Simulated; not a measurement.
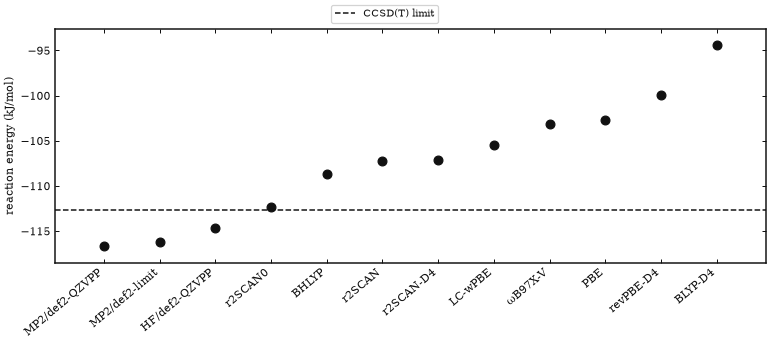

Electronic reaction energy of CH₃BClF (FCBCl) + C₂H₃F₃Se (C[Se]C(F)(F)F) → CH₄BClSe (C[Se]BCl) + C₂H₂F₄ (FCC(F)(F)F) (SMILES in brackets) at several levels (functionals in def2-TZVPP unless a basis is named), isolated molecules at PBE0-D4 triple-zeta geometries, minima by their frequencies, no zero-point or thermal terms. The line is frozen-core CCSD(T) at the basis limit (MP2 extrapolated from triple and quadruple zeta, plus CCSD(T) less MP2 in a smaller set). No dispersion term is added to r2SCAN0, BHLYP, r2SCAN, LC-wPBE and PBE. The distance of MP2/def2-QZVPP to the limit includes basis error.

**What do zero-point energy and temperature add?**

Zero-point change 6.0 kJ/mol; at 298.15 K and 1 bar the CCSD(T) limit plus thermal terms gives an enthalpy of reaction of −107.4 and a free energy of −106.7 kJ/mol (harmonic PBE0-D4 modes, ideal gas).

**What range do the values span, the line included?**

From −116.7 kJ/mol (MP2/def2-QZVPP) to −94.4 kJ/mol (BLYP-D4).

Caveats: no scalar relativity up to krypton; outer-core shells are correlated without core-valence functions, which makes the correlated values less sure; one conformer of each flexible molecule.
